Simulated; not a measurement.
# SnCl2 (model cell, started as CdI2 type): following an unstable mode, part 2 of 2

Which phase does SnCl2 (model cell, started as CdI2 type) fall into along its unstable mode, and how much energy does it gain?

DFT PBEsol, scalar-relativistic, plane waves, PAW.

So far, highest frequency on the path or at a solved wavevector (cm⁻¹): step 2 (response at finite wavevector) 218. Also lowest frequency on the path (cm⁻¹): step 2 -89.9.

The structure was built from a prototype and need not be the compound's stable phase.

## 5. Energy along the mode, all amplitudes (two of the runs are shown above)

An imaginary frequency means negative curvature, so the energy should fall and then rise again as anharmonic terms take over.

Numbers from this step:

- depth at the lowest point sampled: 13.41 meV/atom
- largest atomic shift at that point: 0.32 Å

The energy from the parent by largest atomic shift:

| largest atomic shift (Å) | energy from the parent (meV/atom) |
| --- | --- |
| 0.000 | 0 |
| 0.040 | -0.378 |
| 0.080 | -1.48 |
| 0.140 | -4.22 |
| 0.220 | -8.90 |
| 0.320 | -13.4 |
| 0.450 | -9.40 |
| 0.600 | 22.9 |

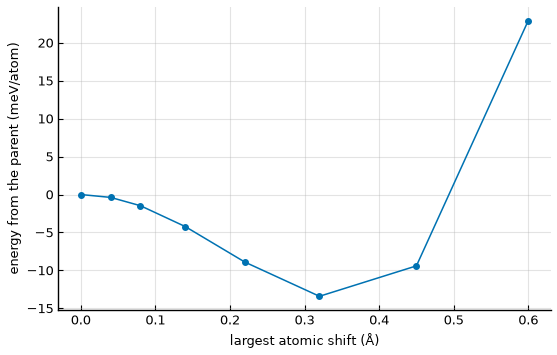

Energy from the parent against largest atomic shift.

Displacement at unit largest shift by atom:

| atom | x (Å) | y (Å) | z (Å) | size |
| --- | --- | --- | --- | --- |
| Sn1 | 0.00 | 0.00 | 0.11 | 0.11 |
| Sn2 | 0.00 | 0.00 | -0.11 | 0.11 |
| Sn3 | 0.00 | 0.00 | 0.00 | 0.00 |
| Cl4 | 0.50 | -0.87 | 0.00 | 1.00 |
| Cl5 | -1.00 | 0.00 | 0.00 | 1.00 |
| Cl6 | 0.50 | 0.87 | 0.00 | 1.00 |
| Cl7 | 1.00 | 0.00 | 0.00 | 1.00 |
| Cl8 | -0.50 | 0.87 | 0.00 | 1.00 |
| Cl9 | -0.50 | -0.87 | 0.00 | 1.00 |

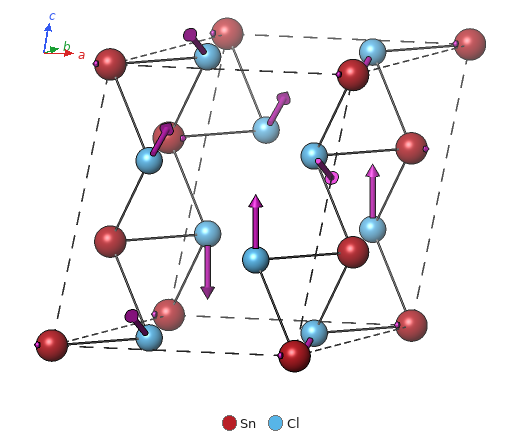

Displacement at unit largest shift as arrows, the longest 1 Å. Some periodic images of atoms are drawn too.

The lowest of the steps tried is at 0.32 Å, 13.4 meV/atom below the parent; the bottom of the well need not coincide with a step.

## 6. Relaxing from the distorted cell

Starting from the lowest point found, all atoms and the cell are let go, so that strain and other modes of the same symmetry can join in.

Contents of input.yaml:

```yaml
crystal:
  lattice:
    - [0.0, 0.0, -6.1865968417]
    - [0.0, -7.2823598356, 0.0]
    - [-6.3067086171, -3.6411799178, 0.0]
  atoms:
    - { symbol: Sn, position: [-0.0057334317, 1.453e-07, -1.453e-07] }
    - { symbol: Sn, position: [0.0057334317, 0.6666665214, 0.666666812] }
    - { symbol: Sn, position: [0.0, 0.3333333333, 0.3333333333] }
    - { symbol: Cl, position: [0.7596865303, 0.3840714649, 0.6412974249] }
    - { symbol: Cl, position: [0.7596865329, -0.0253692418, 0.3840714649] }
    - { symbol: Cl, position: [0.7596865316, 0.6412968566, -0.0253698101] }
    - { symbol: Cl, position: [0.2403134671, 0.6920359084, 0.2825952018] }
    - { symbol: Cl, position: [0.2403134697, 0.2825952018, 0.0253692418] }
    - { symbol: Cl, position: [0.2403134684, 0.0253698101, 0.6920364768] }
kpoints:
  mp_grid: { grid: [4, 6, 6] }
hamiltonian:
  xc: pbesol
scf:
  occupations: { method: fixed }
output:
  forces: true
  stress: true
  eigenvalues: true
relax:
  adjacent_minimum: "off"
  f_tol: 0.002
  max_steps: 120
  cell: { stress_tol: 0.03 }
```

On the command line:

```console
$ dft run input.yaml --threads 4 --pin off --max-ram 7168MiB --backend cpu --events-out ev --progress --plain --runs-dir out
```

Numbers of over 12 decimals in the logs are rounded to 6 here.

The program printed:

```text
[...]
Crystal: 9 atoms, lattice volume = 284.136 Å³
Basis set: ecut = 420 eV, 5541 PW (Γ), exchange–correlation on 90×100×100 points (8 copies of the dense FFT grid, shifted against one another)
Bands: 51, of which v1, the nominal top of the filled ones, is band 42 counted from 1 (41 counted from 0)
Symmetry: 6 space group operations
[...]
k-points: 30 of 144
[...]
SCF iter   1: F=—  HF=-24222.742869 eV  |F-HF|=—  |Δ(HF+E_count)|=         —  Δρ=3.95e-3  dr2=7.19e-2  ethr=1.77e-3  ⟨swp⟩=5.0  Hψ=5254  notcnv=0  defer=163
[...]
SCF iter   7: F=-24222.720268 eV  HF=-24222.720268 eV  |F-HF|=3.04e-8  |Δ(HF+E_count)|=   3.16e-7  Δρ=1.76e-6  dr2=1.55e-8  ethr=1.19e-10  ⟨swp⟩=12.0  Hψ=7651  notcnv=0
SCF 1 converged in 7 iterations: F = -24222.720268 eV  dr2 = 1.55e-8
[...]
relax step   1: F+E_penalty+E_count = -24222.72026845 eV  Δ(F+E_penalty+E_count) = +0.000e0 eV  max|allowed force component| = 2.742e-1 eV/Å  Δτ_max = 0.0000 Å  P = +0.339 GPa  Ω = 284.136 Å³  (7 SCF iters, dr2 threshold 1.00e-7 eV, accepted)
Crystal: 9 atoms, lattice volume = 290.645 Å³
Basis set: ecut = 420 eV, 5685 PW (Γ), exchange–correlation on 90×100×100 points (8 copies of the dense FFT grid, shifted against one another)
[...]
iter 1 solved again at ethr=1.99e-4 eV; its pass at ethr=3.10e-3 eV (dr2=1.67e-1 eV) is discarded
[...]
SCF iter   6: F=-24222.804443 eV  HF=-24222.804442 eV  |F-HF|=3.52e-7  |Δ(HF+E_count)|=   2.83e-6  Δρ=1.14e-5  dr2=6.69e-7  ethr=1.07e-9  ⟨swp⟩=12.3  Hψ=8495  notcnv=0
SCF 2 converged in 6 iterations: F = -24222.804443 eV  dr2 = 6.69e-7
relax step   2: F+E_penalty+E_count = -24222.80444271 eV  Δ(F+E_penalty+E_count) = -8.417e-2 eV  max|allowed force component| = 1.058e-1 eV/Å  Δτ_max = 0.1383 Å  P = -0.139 GPa  Ω = 290.645 Å³  energy of the carried Pulay correction = -6.268e-4 eV  (6 SCF iters, dr2 threshold 9.00e-7 eV, accepted)
Crystal: 9 atoms, lattice volume = 289.545 Å³
Basis set: ecut = 420 eV, 5649 PW (Γ), exchange–correlation on 90×100×100 points (8 copies of the dense FFT grid, shifted against one another)
[...]
SCF iter   6: F=-24222.823693 eV  HF=-24222.823692 eV  |F-HF|=6.35e-7  |Δ(HF+E_count)|=   2.55e-6  Δρ=1.01e-5  dr2=4.08e-7  ethr=8.33e-10  ⟨swp⟩=12.2  Hψ=8301  notcnv=0
SCF 3 converged in 6 iterations: F = -24222.823693 eV  dr2 = 4.08e-7
relax step   3: F+E_penalty+E_count = -24222.82369297 eV  Δ(F+E_penalty+E_count) = -1.925e-2 eV  max|allowed force component| = 1.508e-1 eV/Å  Δτ_max = 0.1948 Å  P = -0.407 GPa  Ω = 289.545 Å³  energy of the carried Pulay correction = -5.219e-4 eV  (6 SCF iters, dr2 threshold 7.00e-7 eV, accepted)
[... from here on, the SCF cycles and remarks between the steps are left out ...]
relax step   4: F+E_penalty+E_count = -24222.83746665 eV  Δ(F+E_penalty+E_count) = -1.377e-2 eV  max|allowed force component| = 2.753e-2 eV/Å  Δτ_max = 0.0573 Å  P = +0.037 GPa  Ω = 288.304 Å³  energy of the carried Pulay correction = -4.030e-4 eV  (5 SCF iters, dr2 threshold 9.00e-7 eV, accepted)
relax step   5: F+E_penalty+E_count = -24222.84163822 eV  Δ(F+E_penalty+E_count) = -4.172e-3 eV  max|allowed force component| = 5.585e-3 eV/Å  Δτ_max = 0.0191 Å  P = -0.043 GPa  Ω = 285.743 Å³  energy of the carried Pulay correction = -1.561e-4 eV  (6 SCF iters, dr2 threshold 4.74e-8 eV, accepted)
relax step   6: F+E_penalty+E_count = -24222.86155206 eV  Δ(F+E_penalty+E_count) = -1.991e-2 eV  max|allowed force component| = 2.878e-2 eV/Å  Δτ_max = 0.0777 Å  P = -0.122 GPa  Ω = 271.504 Å³  energy of the carried Pulay correction = +1.259e-3 eV  (7 SCF iters, dr2 threshold 8.74e-8 eV, accepted)
relax step   7: F+E_penalty+E_count = -24222.88056345 eV  Δ(F+E_penalty+E_count) = -1.901e-2 eV  max|allowed force component| = 9.036e-2 eV/Å  Δτ_max = 0.0530 Å  P = +0.076 GPa  Ω = 258.905 Å³  energy of the carried Pulay correction = +2.572e-3 eV  (6 SCF iters, dr2 threshold 2.86e-7 eV, accepted)
relax step   8: F+E_penalty+E_count = -24222.89186014 eV  Δ(F+E_penalty+E_count) = -1.130e-2 eV  max|allowed force component| = 1.745e-1 eV/Å  Δτ_max = 0.0853 Å  P = +0.297 GPa  Ω = 247.751 Å³  energy of the carried Pulay correction = +3.787e-3 eV  (6 SCF iters, dr2 threshold 5.10e-7 eV, accepted)
relax step   9: F+E_penalty+E_count = -24222.89426757 eV  Δ(F+E_penalty+E_count) = -2.407e-3 eV  max|allowed force component| = 9.864e-2 eV/Å  Δτ_max = 0.0390 Å  P = +0.007 GPa  Ω = 250.797 Å³  energy of the carried Pulay correction = +3.451e-3 eV  (5 SCF iters, dr2 threshold 9.00e-7 eV, accepted)
relax step  10: F+E_penalty+E_count = -24222.90486461 eV  Δ(F+E_penalty+E_count) = -1.060e-2 eV  max|allowed force component| = 3.781e-2 eV/Å  Δτ_max = 0.0554 Å  P = -0.038 GPa  Ω = 245.724 Å³  energy of the carried Pulay correction = +4.014e-3 eV  (5 SCF iters, dr2 threshold 6.08e-7 eV, accepted)
relax step  11: F+E_penalty+E_count = -24222.90504146 eV  Δ(F+E_penalty+E_count) = -1.768e-4 eV  max|allowed force component| = 5.771e-2 eV/Å  Δτ_max = 0.0401 Å  P = +0.204 GPa  Ω = 241.101 Å³  energy of the carried Pulay correction = +4.537e-3 eV  (6 SCF iters, dr2 threshold 8.93e-8 eV, rejected (line search))
relax step  12: F+E_penalty+E_count = -24222.90650866 eV  Δ(F+E_penalty+E_count) = -1.644e-3 eV  max|allowed force component| = 1.286e-2 eV/Å  Δτ_max = 0.0195 Å  P = -0.044 GPa  Ω = 244.217 Å³  energy of the carried Pulay correction = +4.183e-3 eV  (9 SCF iters, accepted)
relax step  13: F+E_penalty+E_count = -24222.90857415 eV  Δ(F+E_penalty+E_count) = -2.065e-3 eV  max|allowed force component| = 3.305e-2 eV/Å  Δτ_max = 0.0736 Å  P = +0.114 GPa  Ω = 237.631 Å³  energy of the carried Pulay correction = +4.935e-3 eV  (7 SCF iters, dr2 threshold 1.03e-8 eV, accepted)
relax step  14: F+E_penalty+E_count = -24222.90889695 eV  Δ(F+E_penalty+E_count) = -3.228e-4 eV  max|allowed force component| = 3.314e-3 eV/Å  Δτ_max = 0.0110 Å  P = -0.014 GPa  Ω = 239.649 Å³  energy of the carried Pulay correction = +4.703e-3 eV  (5 SCF iters, dr2 threshold 6.83e-8 eV, accepted)
relax step  15: F+E_penalty+E_count = -24222.90897041 eV  Δ(F+E_penalty+E_count) = -7.346e-5 eV  max|allowed force component| = 3.356e-3 eV/Å  Δτ_max = 0.0115 Å  P = +0.010 GPa  Ω = 239.090 Å³  energy of the carried Pulay correction = +4.767e-3 eV  (7 SCF iters, dr2 threshold 6.87e-10 eV, accepted)
relax step  16: F+E_penalty+E_count = -24222.90899294 eV  Δ(F+E_penalty+E_count) = -2.253e-5 eV  max|allowed force component| = 6.341e-4 eV/Å  Δτ_max = 0.0029 Å  P = +0.002 GPa  Ω = 239.102 Å³  energy of the carried Pulay correction = +4.766e-3 eV  (5 SCF iters, dr2 threshold 7.04e-10 eV, accepted)
Basis set: ecut = 420 eV, 4661 PW (Γ), exchange–correlation on 72×100×100 points (8 copies of the dense FFT grid, shifted against one another)
[...]
SCF iter   5: F=-24222.907537 eV  HF=-24222.907537 eV  |F-HF|=0.00e0  |Δ(HF+E_count)|=  7.64e-11  Δρ=1.21e-7  dr2=2.87e-11  ethr=1.00e-12  ⟨swp⟩=12.6  Hψ=8338  notcnv=0
SCF 17 converged in 5 iterations: F = -24222.907537 eV  dr2 = 2.87e-11
relax step  17: F+E_penalty+E_count = -24222.90753715 eV  Δ(F+E_penalty+E_count) = +1.456e-3 eV  max|allowed force component| = 1.078e-3 eV/Å  Δτ_max = 0.0000 Å  P = -0.002 GPa  Ω = 239.102 Å³  stress off target by 1.08e-2 GPa  SCF on the basis re-selected at this cell (its energy is not comparable with the rows above)  (5 SCF iters)
basis re-selected at this cell: Δ(F+E_penalty+E_count) = +1.456e-3 eV, ΔP = -0.004 GPa vs the last step (what re-selecting the basis moved, of the pressure what is left beyond the Pulay correction that the steps carried, after the strain that the cell walked since its last selection, with what the two solves' SCF thresholds leave and, on support functions, any second-order correction that the steps lacked; it is no measure of the basis error at this ecutwfc). The dense FFT grid was sized anew with the basis: this SCF ran on 36×50×50 points, the steps before it on 45×50×50, so part of this shift can come from that change (see relax.cell in the input reference). [rest of the remark cut]
SCF converged after 5 iterations
Free energy (F): -24222.907537 eV
[...]
Internal energy: -24222.907537 eV  (E = F + TS)
E sigma→0 (E₀):  -24222.907537 eV
Fermi energy:    4.477532 eV
[...]
--- Forces (eV/Å), atoms counted from 1 ---
  atom   1  Sn    -0.00000000     0.00000000     0.00107754
  atom   2  Sn     0.00000000    -0.00000000    -0.00107754
  atom   3  Sn     0.00000000     0.00000000     0.00000000
  atom   4  Cl     0.00055294     0.00028829     0.00083352
  atom   5  Cl    -0.00002681    -0.00062301     0.00083352
  atom   6  Cl    -0.00052614     0.00033472     0.00083352
  atom   7  Cl     0.00002681     0.00062301    -0.00083352
  atom   8  Cl    -0.00055294    -0.00028829    -0.00083352
  atom   9  Cl     0.00052614    -0.00033472    -0.00083352
  max |Σ_I F_I| component: 2.49e-18 eV/Å
--- Stress (GPa, compression-positive) ---
        0.001804       0.000000      -0.000000
       -0.000000       0.001804       0.000000
       -0.000000       0.000000      -0.010839
  P = ⅓ Tr σ = -0.0024 GPa (-0.024 kbar)
--- Band table (eV; the first three rows and the last of 30) ---
  k-point 0: bands = [... 38 lower, 2.7411, 2.7708, 4.0233, 4.3230, 7.3863, 8.2079, 8.2079, 8.8789, ... 5 higher]
  k-point 1: bands = [... 38 lower, 2.8443, 3.2952, 4.0234, 4.2776, 7.5111, 8.0694, 8.2522, 8.7062, ... 5 higher]
  k-point 2: bands = [... 38 lower, 2.9423, 3.8117, 3.9875, 4.2567, 7.7650, 7.8649, 8.2284, 8.4229, ... 5 higher]
  k-point 29: bands = [... 38 lower, 2.9817, 3.8602, 3.8602, 4.2268, 7.2426, 8.2312, 8.2312, 8.9978, ... 5 higher]
--- Relaxed structure (16 steps of the walk, 15 accepted, 1 SCFs on fresh bases) ---
  F+E_penalty+E_count = -24222.90753715 eV   max|allowed force component| = 1.078e-3 eV/Å   (the final SCF, on the basis selected at the relaxed cell)
  cell:  # Å, volume = 239.1024 Å³
    - [0, 0, -4.940989]
    - [5.567270286008231e-18, -7.475147, 0]
    - [-6.473667, -3.737574, 0]
  atoms:
    - { symbol: Sn, position: [-0.108130, -5.7593362708521216e-18, 1.2994696186486352e-17] }
    - { symbol: Sn, position: [0.108130, 0.666667, 0.666667] }
    - { symbol: Sn, position: [8.21728593272863e-19, 0.333333, 0.333333] }
    - { symbol: Cl, position: [0.749876, 0.419013, 0.625674] }
    - { symbol: Cl, position: [0.749876, -0.044687, 0.419013] }
    - { symbol: Cl, position: [0.749876, 0.625674, -0.044687] }
    - { symbol: Cl, position: [0.250124, 0.711353, 0.247654] }
    - { symbol: Cl, position: [0.250124, 0.247654, 0.040993] }
    - { symbol: Cl, position: [0.250124, 0.040993, 0.711353] }
```

Elapsed: 2.3 min, on 4 threads of Arm Neoverse V1, shared host; peak memory 0.88 GiB.

Step by step:

| step | energy less that of the first step (eV) | largest force component (eV/Å) | pressure (GPa) | volume (Å³) |
| --- | --- | --- | --- | --- |
| 1 | 0.0000 | 0.2742 | 0.34 | 284.14 |
| 2 | -0.0842 | 0.1058 | -0.14 | 290.64 |
| 3 | -0.1034 | 0.1508 | -0.41 | 289.54 |
| 4 | -0.1172 | 0.0275 | 0.04 | 288.30 |
| 5 | -0.1214 | 0.0056 | -0.04 | 285.74 |
| 6 | -0.1413 | 0.0288 | -0.12 | 271.50 |
| 7 | -0.1603 | 0.0904 | 0.08 | 258.91 |
| 8 | -0.1716 | 0.1745 | 0.30 | 247.75 |
| 9 | -0.1740 | 0.0986 | 0.01 | 250.80 |
| 10 | -0.1846 | 0.0378 | -0.04 | 245.72 |
| 11 | -0.1848 | 0.0577 | 0.20 | 241.10 |
| 12 | -0.1862 | 0.0129 | -0.04 | 244.22 |
| 13 | -0.1883 | 0.0330 | 0.11 | 237.63 |
| 14 | -0.1886 | 0.0033 | -0.01 | 239.65 |
| 15 | -0.1887 | 0.0034 | 0.01 | 239.09 |
| 16 | -0.1887 | 0.0006 | 0.00 | 239.10 |
| 17* | -0.1873 | 0.0011 | 0.00 | 239.10 |

Relaxation steps marked * repeat the geometry before them on a plane-wave basis chosen anew for their cell, so energy and pressure can jump there. Relaxation step 11 was tried and not accepted.

Forces are held to the 6 operations that the run works with; a distortion that breaks them can't arise in this run.

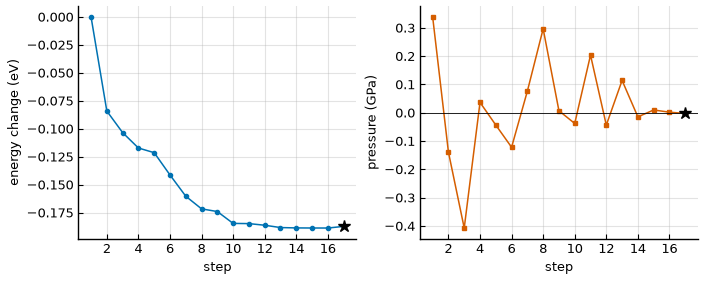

Energy and pressure along the relaxation. Stars mark steps on a basis chosen anew.

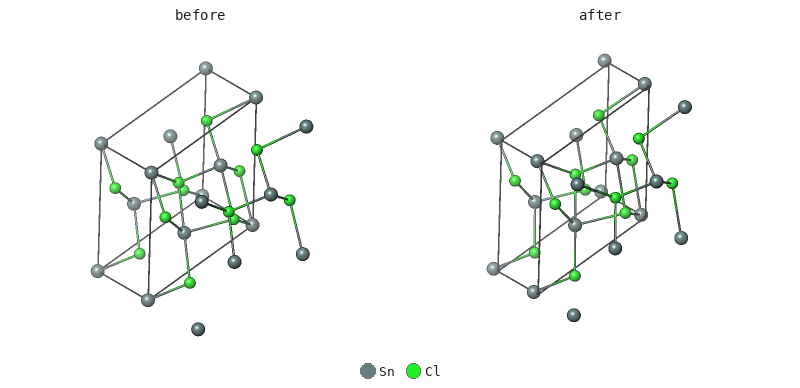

Before and after, at one scale. Bonds to atoms that aren't drawn are left out.

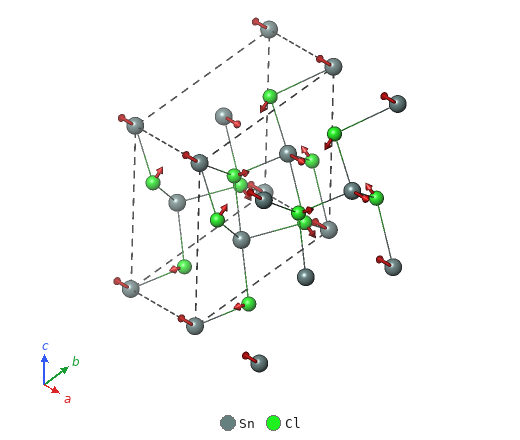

Displacements in the relaxation, exaggerated, measured against the changing cell; the longest in the cell stands for 0.51 Å. Bonds to atoms that aren't drawn are left out. 2×1×1 cells are drawn. Some periodic images of atoms are drawn too.

| cell as run | before | after | change |
| --- | --- | --- | --- |
| a (Å) | 6.187 | 4.941 | -20.1 % |
| b (Å) | 7.282 | 7.475 | +2.6 % |
| c (Å) | 7.282 | 7.475 | +2.6 % |
| volume (Å³/atom) | 31.57 | 26.57 | -15.8 % |

The atoms that moved most (Å, as changes of fractional coordinates times the final cell):

| atom | dx | dy | dz | length |
| --- | --- | --- | --- | --- |
| Sn1 | 0.000 | 0.000 | 0.506 | 0.506 |
| Sn2 | 0.000 | 0.000 | -0.506 | 0.506 |
| Cl4 | 0.101 | -0.203 | 0.048 | 0.232 |
| Cl8 | -0.101 | 0.203 | -0.048 | 0.232 |
| Cl7 | 0.226 | -0.014 | -0.048 | 0.232 |
| Cl5 | -0.226 | 0.014 | 0.048 | 0.232 |
| Cl6 | 0.125 | 0.189 | 0.048 | 0.232 |
| Cl9 | -0.125 | -0.189 | -0.048 | 0.232 |

The relaxed structure:

```xyz
9
Lattice="0.0000 0.0000 -4.9410 0.0000 -7.4751 0.0000 -6.4737 -3.7376 0.0000" Properties=species:S:1:pos:R:3 pbc="T T T"
Sn    0.0000    0.0000    0.5343
Sn   -4.3158   -7.4751   -0.5343
Sn   -2.1579   -3.7376    0.0000
Cl   -4.0504   -5.4707   -3.7051
Cl   -2.7125   -1.2321   -3.7051
Cl    0.2893   -4.5100   -3.7051
Cl   -1.6032   -6.2431   -1.2359
Cl   -0.2654   -2.0045   -1.2359
Cl   -4.6051   -2.9652   -1.2359
```

Numbers from this step:

* pressure: -0.002410 GPa
* gap on the k-mesh: 2.263 eV
* volume per atom: 26.57 Å³

The distorted start has space group P-3; the relaxation ends in P-3.

## 7. What came out

```
unstable mode of the parent                                                      : q = (0.333, 0.333, 0), 74i cm⁻¹
depth at the lowest point sampled                                                : 13.4 meV/atom
largest atomic shift at that point                                               : 0.32 Å
space group reached (within 0.01 Å)                                              : P-3
energy gained over the parent (first relaxation, on the mesh of the frozen mode) : 34.2 meV/atom
volume per atom, phase reached                                                   : 26.6 Å³
gap on the k-mesh, phase reached                                                 : 2.26 eV
```

**Reading.** Along this mode the structure falls into P-3, 34.2 meV/atom below the parent. At the parent's cell the well is 13.41 meV/atom deep on the steps tried, with its lowest point at a shift of 0.32 Å. Relaxing atoms and cell changes the gain by +20.81 meV/atom against the lowest step (energies at zero smearing). Most of the total comes from this relaxation. The modes of the phase reached were not computed on this path. Of the 2 patterns followed to their end from this parent, this one reaches the lowest energy. Each path keeps the symmetry of its pattern, so a lower phase may lie along a pattern not tried. The program warns that the interpolation holds no quadrupole term, so branches close to Γ can be off in this crystal. The volume moved by more than a tenth on the k mesh of the start, so the energy gain is rough. Spin-orbit coupling is left out, which can matter for the heavy elements here. The starting cell was built on a prototype and not taken from a measurement, so the phase need not exist.

[Logs are printed without paths, hosts, clocks, repeated set-up lines and the standing remarks that a program may print on its own settings, such as how far it seeks lower states.]

[Hosts, paths, dates, database ids (printed as entryN), source tags and the programs' standing remarks are cut or masked in the printed files.]
